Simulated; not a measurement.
## Run report: SiH$_{2}$Cl$_{2}$, molecular dynamics (part 1 of 3)

The run: molecular dynamics of SiH$_{2}$Cl$_{2}$. Method and program: RKS B3LYP-D4/def2-SVP.

It belongs to a series of runs on one base structure; here: dynamics from the start. Figures and captions count atoms from 1; the log counts them from 0 in places.

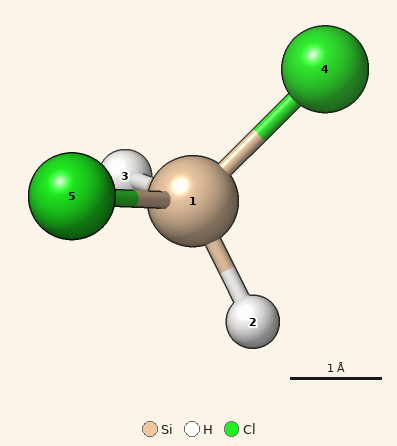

Figure 1. The input geometry (ball-and-stick view, seen at a tilt; atoms are numbered from 1 in the order of the input). Bond lengths as drawn: Cl–Si 2.07 Å and H–Si 1.48 Å.

**Input**
```yaml
crystal:
  periodic: [false, false, false]
  atoms:
    - { symbol: Si, position_ang: [-0.009733, 0.0, -0.006794] }
    - { symbol: H, position_ang: [-0.049314, 0.0, 1.473266] }
    - { symbol: H, position_ang: [1.372611, 0.0, -0.537174] }
    - { symbol: Cl, position_ang: [-0.971582, 1.697489, -0.687049] }
    - { symbol: Cl, position_ang: [-0.971582, -1.697489, -0.687049] }
basis:
  gaussian: { orbitals: def2-SVP }
hamiltonian:
  xc: b3lyp
  dispersion: d4
md:
  timestep: 1.0
  n_steps: 500
  ensemble: nvt_nose_hoover
  temperature: 1000.0
  initial_velocities: maxwell_boltzmann
  seed: 83643
```

Launched with:
```bash
dft run input.yaml --threads 1 --pin off --max-ram 2048MiB --backend cpu --events-out ev --progress --plain --runs-dir out
```

**Log**
```
Engine: dft, aarch64-unknown-linux-gnu
Functional definition: B3LYP
  parameter a0 = 0.2
  parameter ax = 0.72
  parameter ac = 0.81
  exchange = (1 - a0 - ax)*slater_x + ax*b88_x + a0*exact_x
  correlation = (1 - ac)*vwn_rpa_c + ac*lyp_c
629 factors; integrals over basis functions are off by at most 1.5e-4 eV
mean field evaluation 1: about -32948.5010 eV, gradient 1.2e1 eV
mean field evaluation 2: about -32948.6268 eV, gradient 1.1e1 eV
mean field evaluation 4: about -32948.9040 eV, gradient 2.9e-1 eV
mean field evaluation 8: about -32948.9051 eV, gradient 7.7e-3 eV
mean field -32948.90508189 eV, -1210.8499281895 hartree, gradient 2.9e-5 eV, S^2 0.000000; 0 other end points of the search recorded, 0 dependent functions left out
the calculation of the forces begins
reference -32948.90528675 eV, -1210.8499357180 hartree; 25, 25 occupied and 39, 39 virtual orbitals, 629 factors
md step     0: t =     0.00 fs  T =  1000.0 K  F+E_penalty+E_count = -32949.10563723 eV  E_kin = 0.387780 eV  conserved = -32948.71785723 eV  (23 SCF iters)
these checks for a lower state are left out or cut short: starts, cluster_reference, orbital_swaps, neighbouring_geometries, increment
629 factors; integrals over basis functions are off by at most 1.7e-4 eV
mean field evaluation 16: about -32948.8902 eV, gradient 3.6e-3 eV
mean field -32948.89157691 eV, -1210.8494318906 hartree, gradient 2.3e-5 eV, S^2 0.000000; 0 other end points of the search recorded, 0 dependent functions left out
the calculation of the forces begins
reference -32948.89178196 eV, -1210.8494394261 hartree; 25, 25 occupied and 39, 39 virtual orbitals, 629 factors
md step     1: t =     1.00 fs  T =   965.8 K  F+E_penalty+E_count = -32949.09181720 eV  E_kin = 0.374508 eV  conserved = -32948.71730977 eV  (21 SCF iters, 3 dispersion substeps)
[... from here on the SCF iterations and repeated set-up lines of each step are left out, up to the last step ...]
md step     2: t =     2.00 fs  T =   883.6 K  F+E_penalty+E_count = -32949.05886717 eV  E_kin = 0.342631 eV  conserved = -32948.71624009 eV  (21 SCF iters, 3 dispersion substeps)
md step     3: t =     3.00 fs  T =   793.0 K  F+E_penalty+E_count = -32949.02284645 eV  E_kin = 0.307519 eV  conserved = -32948.71534093 eV  (21 SCF iters, 3 dispersion substeps)
md step     4: t =     4.00 fs  T =   728.2 K  F+E_penalty+E_count = -32948.99743992 eV  E_kin = 0.282375 eV  conserved = -32948.71509987 eV  (21 SCF iters, 3 dispersion substeps)
md step     5: t =     5.00 fs  T =   699.0 K  F+E_penalty+E_count = -32948.98648809 eV  E_kin = 0.271044 eV  conserved = -32948.71551445 eV  (21 SCF iters, 3 dispersion substeps)
md step     6: t =     6.00 fs  T =   690.3 K  F+E_penalty+E_count = -32948.98379815 eV  E_kin = 0.267700 eV  conserved = -32948.71621830 eV  (21 SCF iters, 3 dispersion substeps)
md step     7: t =     7.00 fs  T =   675.7 K  F+E_penalty+E_count = -32948.97861268 eV  E_kin = 0.262013 eV  conserved = -32948.71678570 eV  (22 SCF iters, 3 dispersion substeps)
md step     8: t =     8.00 fs  T =   633.9 K  F+E_penalty+E_count = -32948.96240405 eV  E_kin = 0.245809 eV  conserved = -32948.71686089 eV  (22 SCF iters, 3 dispersion substeps)
md step     9: t =     9.00 fs  T =   564.2 K  F+E_penalty+E_count = -32948.93464184 eV  E_kin = 0.218769 eV  conserved = -32948.71622888 eV  (22 SCF iters, 3 dispersion substeps)
md step    10: t =    10.00 fs  T =   492.6 K  F+E_penalty+E_count = -32948.90570338 eV  E_kin = 0.191019 eV  conserved = -32948.71513711 eV  (21 SCF iters, 3 dispersion substeps)
md step    11: t =    11.00 fs  T =   460.1 K  F+E_penalty+E_count = -32948.89233750 eV  E_kin = 0.178425 eV  conserved = -32948.71447168 eV  (21 SCF iters, 3 dispersion substeps)
md step    12: t =    12.00 fs  T =   490.0 K  F+E_penalty+E_count = -32948.90433078 eV  E_kin = 0.190021 eV  conserved = -32948.71499604 eV  (22 SCF iters, 3 dispersion substeps)
md step    13: t =    13.00 fs  T =   562.8 K  F+E_penalty+E_count = -32948.93373309 eV  E_kin = 0.218241 eV  conserved = -32948.71633904 eV  (21 SCF iters, 3 dispersion substeps)
md step    14: t =    14.00 fs  T =   629.3 K  F+E_penalty+E_count = -32948.96031783 eV  E_kin = 0.244011 eV  conserved = -32948.71735641 eV  (21 SCF iters, 3 dispersion substeps)
md step    15: t =    15.00 fs  T =   650.4 K  F+E_penalty+E_count = -32948.96826651 eV  E_kin = 0.252198 eV  conserved = -32948.71735379 eV  (21 SCF iters, 3 dispersion substeps)
md step    16: t =    16.00 fs  T =   623.7 K  F+E_penalty+E_count = -32948.95686366 eV  E_kin = 0.241852 eV  conserved = -32948.71654944 eV  (21 SCF iters, 3 dispersion substeps)
md step    17: t =    17.00 fs  T =   577.3 K  F+E_penalty+E_count = -32948.93773720 eV  E_kin = 0.223870 eV  conserved = -32948.71566195 eV  (21 SCF iters, 3 dispersion substeps)
md step    18: t =    18.00 fs  T =   543.9 K  F+E_penalty+E_count = -32948.92417600 eV  E_kin = 0.210929 eV  conserved = -32948.71529935 eV  (23 SCF iters, 3 dispersion substeps)
md step    19: t =    19.00 fs  T =   537.9 K  F+E_penalty+E_count = -32948.92185130 eV  E_kin = 0.208601 eV  conserved = -32948.71557144 eV  (22 SCF iters, 3 dispersion substeps)
md step    20: t =    20.00 fs  T =   550.0 K  F+E_penalty+E_count = -32948.92684975 eV  E_kin = 0.213286 eV  conserved = -32948.71617449 eV  (22 SCF iters, 3 dispersion substeps)
md step    21: t =    21.00 fs  T =   557.4 K  F+E_penalty+E_count = -32948.92997313 eV  E_kin = 0.216149 eV  conserved = -32948.71675002 eV  (24 SCF iters, 3 dispersion substeps)
md step    22: t =    22.00 fs  T =   537.7 K  F+E_penalty+E_count = -32948.92231421 eV  E_kin = 0.208527 eV  conserved = -32948.71704520 eV  (23 SCF iters, 3 dispersion substeps)
md step    23: t =    23.00 fs  T =   480.4 K  F+E_penalty+E_count = -32948.89955343 eV  E_kin = 0.186294 eV  conserved = -32948.71684415 eV  (23 SCF iters, 3 dispersion substeps)
md step    24: t =    24.00 fs  T =   395.3 K  F+E_penalty+E_count = -32948.86543025 eV  E_kin = 0.153279 eV  conserved = -32948.71603523 eV  (23 SCF iters, 3 dispersion substeps)
md step    25: t =    25.00 fs  T =   314.8 K  F+E_penalty+E_count = -32948.83289588 eV  E_kin = 0.122067 eV  conserved = -32948.71497204 eV  (22 SCF iters, 3 dispersion substeps)
md step    26: t =    26.00 fs  T =   278.6 K  F+E_penalty+E_count = -32948.81815774 eV  E_kin = 0.108028 eV  conserved = -32948.71450715 eV  (22 SCF iters, 3 dispersion substeps)
md step    27: t =    27.00 fs  T =   303.1 K  F+E_penalty+E_count = -32948.82807701 eV  E_kin = 0.117542 eV  conserved = -32948.71515783 eV  (23 SCF iters, 3 dispersion substeps)
md step    28: t =    28.00 fs  T =   364.8 K  F+E_penalty+E_count = -32948.85292595 eV  E_kin = 0.141478 eV  conserved = -32948.71637274 eV  (22 SCF iters, 3 dispersion substeps)
md step    29: t =    29.00 fs  T =   419.3 K  F+E_penalty+E_count = -32948.87439931 eV  E_kin = 0.162587 eV  conserved = -32948.71711048 eV  (22 SCF iters, 3 dispersion substeps)
md step    30: t =    30.00 fs  T =   437.8 K  F+E_penalty+E_count = -32948.88093123 eV  E_kin = 0.169770 eV  conserved = -32948.71688914 eV  (22 SCF iters, 3 dispersion substeps)
md step    31: t =    31.00 fs  T =   426.5 K  F+E_penalty+E_count = -32948.87525093 eV  E_kin = 0.165378 eV  conserved = -32948.71605352 eV  (23 SCF iters, 3 dispersion substeps)
md step    32: t =    32.00 fs  T =   414.9 K  F+E_penalty+E_count = -32948.86957516 eV  E_kin = 0.160887 eV  conserved = -32948.71532993 eV  (22 SCF iters, 3 dispersion substeps)
md step    33: t =    33.00 fs  T =   429.7 K  F+E_penalty+E_count = -32948.87473400 eV  E_kin = 0.166631 eV  conserved = -32948.71522838 eV  (22 SCF iters, 3 dispersion substeps)
md step    34: t =    34.00 fs  T =   475.3 K  F+E_penalty+E_count = -32948.89236576 eV  E_kin = 0.184311 eV  conserved = -32948.71572061 eV  (21 SCF iters, 3 dispersion substeps)
md step    35: t =    35.00 fs  T =   533.5 K  F+E_penalty+E_count = -32948.91501415 eV  E_kin = 0.206864 eV  conserved = -32948.71643944 eV  (21 SCF iters, 3 dispersion substeps)
md step    36: t =    36.00 fs  T =   576.2 K  F+E_penalty+E_count = -32948.93148026 eV  E_kin = 0.223430 eV  conserved = -32948.71704932 eV  (22 SCF iters, 3 dispersion substeps)
md step    37: t =    37.00 fs  T =   579.2 K  F+E_penalty+E_count = -32948.93218484 eV  E_kin = 0.224616 eV  conserved = -32948.71732741 eV  (21 SCF iters, 3 dispersion substeps)
md step    38: t =    38.00 fs  T =   532.5 K  F+E_penalty+E_count = -32948.91302450 eV  E_kin = 0.206476 eV  conserved = -32948.71705979 eV  (22 SCF iters, 3 dispersion substeps)
md step    39: t =    39.00 fs  T =   447.8 K  F+E_penalty+E_count = -32948.87863679 eV  E_kin = 0.173650 eV  conserved = -32948.71618112 eV  (21 SCF iters, 3 dispersion substeps)
md step    40: t =    40.00 fs  T =   359.4 K  F+E_penalty+E_count = -32948.84275035 eV  E_kin = 0.139364 eV  conserved = -32948.71516322 eV  (21 SCF iters, 3 dispersion substeps)
md step    41: t =    41.00 fs  T =   304.3 K  F+E_penalty+E_count = -32948.82060874 eV  E_kin = 0.117987 eV  conserved = -32948.71489524 eV  (21 SCF iters, 3 dispersion substeps)
md step    42: t =    42.00 fs  T =   291.7 K  F+E_penalty+E_count = -32948.81608859 eV  E_kin = 0.113130 eV  conserved = -32948.71569639 eV  (21 SCF iters, 3 dispersion substeps)
md step    43: t =    43.00 fs  T =   293.4 K  F+E_penalty+E_count = -32948.81735135 eV  E_kin = 0.113788 eV  conserved = -32948.71677507 eV  (23 SCF iters, 3 dispersion substeps)
md step    44: t =    44.00 fs  T =   270.5 K  F+E_penalty+E_count = -32948.80827442 eV  E_kin = 0.104877 eV  conserved = -32948.71708277 eV  (23 SCF iters, 3 dispersion substeps)
md step    45: t =    45.00 fs  T =   210.5 K  F+E_penalty+E_count = -32948.78389252 eV  E_kin = 0.081639 eV  conserved = -32948.71635795 eV  (22 SCF iters, 3 dispersion substeps)
md step    46: t =    46.00 fs  T =   138.9 K  F+E_penalty+E_count = -32948.75466387 eV  E_kin = 0.053854 eV  conserved = -32948.71523036 eV  (22 SCF iters, 3 dispersion substeps)
md step    47: t =    47.00 fs  T =    96.5 K  F+E_penalty+E_count = -32948.73734190 eV  E_kin = 0.037402 eV  conserved = -32948.71458282 eV  (21 SCF iters, 3 dispersion substeps)
md step    48: t =    48.00 fs  T =   107.9 K  F+E_penalty+E_count = -32948.74177918 eV  E_kin = 0.041826 eV  conserved = -32948.71479636 eV  (21 SCF iters, 3 dispersion substeps)
md step    49: t =    49.00 fs  T =   166.4 K  F+E_penalty+E_count = -32948.76494117 eV  E_kin = 0.064509 eV  conserved = -32948.71555625 eV  (21 SCF iters, 3 dispersion substeps)
md step    50: t =    50.00 fs  T =   243.4 K  F+E_penalty+E_count = -32948.79516667 eV  E_kin = 0.094391 eV  conserved = -32948.71633455 eV  (21 SCF iters, 3 dispersion substeps)
md step    51: t =    51.00 fs  T =   308.0 K  F+E_penalty+E_count = -32948.82008316 eV  E_kin = 0.119427 eV  conserved = -32948.71681781 eV  (21 SCF iters, 3 dispersion substeps)
md step    52: t =    52.00 fs  T =   340.1 K  F+E_penalty+E_count = -32948.83186322 eV  E_kin = 0.131885 eV  conserved = -32948.71687010 eV  (21 SCF iters, 3 dispersion substeps)
md step    53: t =    53.00 fs  T =   337.7 K  F+E_penalty+E_count = -32948.82970132 eV  E_kin = 0.130961 eV  conserved = -32948.71641524 eV  (21 SCF iters, 3 dispersion substeps)
md step    54: t =    54.00 fs  T =   318.6 K  F+E_penalty+E_count = -32948.82072012 eV  E_kin = 0.123550 eV  conserved = -32948.71562501 eV  (22 SCF iters, 3 dispersion substeps)
md step    55: t =    55.00 fs  T =   311.8 K  F+E_penalty+E_count = -32948.81678905 eV  E_kin = 0.120903 eV  conserved = -32948.71510903 eV  (22 SCF iters, 3 dispersion substeps)
md step    56: t =    56.00 fs  T =   335.0 K  F+E_penalty+E_count = -32948.82534161 eV  E_kin = 0.129920 eV  conserved = -32948.71545445 eV  (22 SCF iters, 3 dispersion substeps)
md step    57: t =    57.00 fs  T =   375.4 K  F+E_penalty+E_count = -32948.84109608 eV  E_kin = 0.145590 eV  conserved = -32948.71645184 eV  (22 SCF iters, 3 dispersion substeps)
md step    58: t =    58.00 fs  T =   397.0 K  F+E_penalty+E_count = -32948.84918778 eV  E_kin = 0.153946 eV  conserved = -32948.71720238 eV  (22 SCF iters, 3 dispersion substeps)
md step    59: t =    59.00 fs  T =   371.8 K  F+E_penalty+E_count = -32948.83821283 eV  E_kin = 0.144177 eV  conserved = -32948.71702995 eV  (22 SCF iters, 3 dispersion substeps)
md step    60: t =    60.00 fs  T =   305.2 K  F+E_penalty+E_count = -32948.81044712 eV  E_kin = 0.118343 eV  conserved = -32948.71602958 eV  (22 SCF iters, 3 dispersion substeps)
md step    61: t =    61.00 fs  T =   233.4 K  F+E_penalty+E_count = -32948.78073622 eV  E_kin = 0.090516 eV  conserved = -32948.71490412 eV  (23 SCF iters, 3 dispersion substeps)
md step    62: t =    62.00 fs  T =   198.5 K  F+E_penalty+E_count = -32948.76605659 eV  E_kin = 0.076977 eV  conserved = -32948.71438725 eV  (21 SCF iters, 3 dispersion substeps)
md step    63: t =    63.00 fs  T =   221.0 K  F+E_penalty+E_count = -32948.77444884 eV  E_kin = 0.085702 eV  conserved = -32948.71467778 eV  (21 SCF iters, 3 dispersion substeps)
md step    64: t =    64.00 fs  T =   291.4 K  F+E_penalty+E_count = -32948.80170953 eV  E_kin = 0.113003 eV  conserved = -32948.71541723 eV  (21 SCF iters, 3 dispersion substeps)
md step    65: t =    65.00 fs  T =   381.7 K  F+E_penalty+E_count = -32948.83640418 eV  E_kin = 0.148013 eV  conserved = -32948.71614929 eV  (22 SCF iters, 3 dispersion substeps)
md step    66: t =    66.00 fs  T =   462.6 K  F+E_penalty+E_count = -32948.86689674 eV  E_kin = 0.179396 eV  conserved = -32948.71660003 eV  (22 SCF iters, 3 dispersion substeps)
md step    67: t =    67.00 fs  T =   516.2 K  F+E_penalty+E_count = -32948.88607321 eV  E_kin = 0.200161 eV  conserved = -32948.71659344 eV  (22 SCF iters, 3 dispersion substeps)
md step    68: t =    68.00 fs  T =   543.4 K  F+E_penalty+E_count = -32948.89432074 eV  E_kin = 0.210716 eV  conserved = -32948.71602680 eV  (22 SCF iters, 3 dispersion substeps)
md step    69: t =    69.00 fs  T =   566.5 K  F+E_penalty+E_count = -32948.90058826 eV  E_kin = 0.219674 eV  conserved = -32948.71518785 eV  (21 SCF iters, 3 dispersion substeps)
md step    70: t =    70.00 fs  T =   615.8 K  F+E_penalty+E_count = -32948.91738709 eV  E_kin = 0.238797 eV  conserved = -32948.71486528 eV  (21 SCF iters, 3 dispersion substeps)
md step    71: t =    71.00 fs  T =   701.5 K  F+E_penalty+E_count = -32948.94911364 eV  E_kin = 0.272040 eV  conserved = -32948.71560957 eV  (21 SCF iters, 3 dispersion substeps)
md step    72: t =    72.00 fs  T =   795.8 K  F+E_penalty+E_count = -32948.98440156 eV  E_kin = 0.308610 eV  conserved = -32948.71692533 eV  (22 SCF iters, 3 dispersion substeps)
md step    73: t =    73.00 fs  T =   850.1 K  F+E_penalty+E_count = -32949.00335204 eV  E_kin = 0.329650 eV  conserved = -32948.71771870 eV  (22 SCF iters, 3 dispersion substeps)
md step    74: t =    74.00 fs  T =   833.4 K  F+E_penalty+E_count = -32948.99356016 eV  E_kin = 0.323175 eV  conserved = -32948.71737367 eV  (22 SCF iters, 3 dispersion substeps)
md step    75: t =    75.00 fs  T =   756.3 K  F+E_penalty+E_count = -32948.95963254 eV  E_kin = 0.293284 eV  conserved = -32948.71616669 eV  (22 SCF iters, 3 dispersion substeps)
md step    76: t =    76.00 fs  T =   662.3 K  F+E_penalty+E_count = -32948.91941117 eV  E_kin = 0.256835 eV  conserved = -32948.71494491 eV  (21 SCF iters, 3 dispersion substeps)
md step    77: t =    77.00 fs  T =   597.0 K  F+E_penalty+E_count = -32948.89131136 eV  E_kin = 0.231498 eV  conserved = -32948.71447106 eV  (21 SCF iters, 3 dispersion substeps)
md step    78: t =    78.00 fs  T =   579.6 K  F+E_penalty+E_count = -32948.88277823 eV  E_kin = 0.224746 eV  conserved = -32948.71485658 eV  (21 SCF iters, 3 dispersion substeps)
md step    79: t =    79.00 fs  T =   597.2 K  F+E_penalty+E_count = -32948.88818861 eV  E_kin = 0.231563 eV  conserved = -32948.71564481 eV  (21 SCF iters, 3 dispersion substeps)
md step    80: t =    80.00 fs  T =   619.8 K  F+E_penalty+E_count = -32948.89534423 eV  E_kin = 0.240334 eV  conserved = -32948.71632853 eV  (22 SCF iters, 3 dispersion substeps)
md step    81: t =    81.00 fs  T =   620.3 K  F+E_penalty+E_count = -32948.89344114 eV  E_kin = 0.240552 eV  conserved = -32948.71657742 eV  (22 SCF iters, 3 dispersion substeps)
md step    82: t =    82.00 fs  T =   589.7 K  F+E_penalty+E_count = -32948.87878003 eV  E_kin = 0.228655 eV  conserved = -32948.71615287 eV  (22 SCF iters, 3 dispersion substeps)
md step    83: t =    83.00 fs  T =   545.8 K  F+E_penalty+E_count = -32948.85848994 eV  E_kin = 0.211666 eV  conserved = -32948.71507417 eV  (21 SCF iters, 3 dispersion substeps)
md step    84: t =    84.00 fs  T =   530.5 K  F+E_penalty+E_count = -32948.84938259 eV  E_kin = 0.205712 eV  conserved = -32948.71405379 eV  (21 SCF iters, 3 dispersion substeps)
md step    85: t =    85.00 fs  T =   580.6 K  F+E_penalty+E_count = -32948.86668352 eV  E_kin = 0.225127 eV  conserved = -32948.71416920 eV  (22 SCF iters, 3 dispersion substeps)
md step    86: t =    86.00 fs  T =   691.4 K  F+E_penalty+E_count = -32948.90846446 eV  E_kin = 0.268100 eV  conserved = -32948.71555973 eV  (23 SCF iters, 3 dispersion substeps)
md step    87: t =    87.00 fs  T =   812.4 K  F+E_penalty+E_count = -32948.95381827 eV  E_kin = 0.315042 eV  conserved = -32948.71705253 eV  (21 SCF iters, 3 dispersion substeps)
md step    88: t =    88.00 fs  T =   887.2 K  F+E_penalty+E_count = -32948.97970988 eV  E_kin = 0.344025 eV  conserved = -32948.71746718 eV  (22 SCF iters, 3 dispersion substeps)
md step    89: t =    89.00 fs  T =   896.0 K  F+E_penalty+E_count = -32948.97865875 eV  E_kin = 0.347459 eV  conserved = -32948.71668164 eV  (22 SCF iters, 3 dispersion substeps)
md step    90: t =    90.00 fs  T =   863.9 K  F+E_penalty+E_count = -32948.96133866 eV  E_kin = 0.335014 eV  conserved = -32948.71547543 eV  (22 SCF iters, 3 dispersion substeps)
md step    91: t =    91.00 fs  T =   833.7 K  F+E_penalty+E_count = -32948.94535537 eV  E_kin = 0.323303 eV  conserved = -32948.71476206 eV  (22 SCF iters, 3 dispersion substeps)
md step    92: t =    92.00 fs  T =   832.8 K  F+E_penalty+E_count = -32948.94157361 eV  E_kin = 0.322925 eV  conserved = -32948.71487146 eV  (22 SCF iters, 3 dispersion substeps)
md step    93: t =    93.00 fs  T =   858.9 K  F+E_penalty+E_count = -32948.94873032 eV  E_kin = 0.333071 eV  conserved = -32948.71546809 eV  (22 SCF iters, 3 dispersion substeps)
md step    94: t =    94.00 fs  T =   890.4 K  F+E_penalty+E_count = -32948.95781830 eV  E_kin = 0.345276 eV  conserved = -32948.71607830 eV  (23 SCF iters, 3 dispersion substeps)
md step    95: t =    95.00 fs  T =   902.6 K  F+E_penalty+E_count = -32948.95911262 eV  E_kin = 0.350029 eV  conserved = -32948.71645604 eV  (22 SCF iters, 3 dispersion substeps)
md step    96: t =    96.00 fs  T =   880.0 K  F+E_penalty+E_count = -32948.94649481 eV  E_kin = 0.341245 eV  conserved = -32948.71645155 eV  (22 SCF iters, 3 dispersion substeps)
md step    97: t =    97.00 fs  T =   823.5 K  F+E_penalty+E_count = -32948.92031381 eV  E_kin = 0.319335 eV  conserved = -32948.71585627 eV  (22 SCF iters, 3 dispersion substeps)
md step    98: t =    98.00 fs  T =   758.1 K  F+E_penalty+E_count = -32948.89037751 eV  E_kin = 0.293981 eV  conserved = -32948.71470359 eV  (23 SCF iters, 3 dispersion substeps)
md step    99: t =    99.00 fs  T =   728.2 K  F+E_penalty+E_count = -32948.87456924 eV  E_kin = 0.282380 eV  conserved = -32948.71373752 eV  (22 SCF iters, 3 dispersion substeps)
```

Cost: the B3LYP-D4/def2-SVP dynamics run behind this (5 atoms in its input) needed 13 min of wall time on one thread of Arm Neoverse V1, with a peak memory of 0.12 GiB. The host was shared, so the time is rough. The program was a development build.
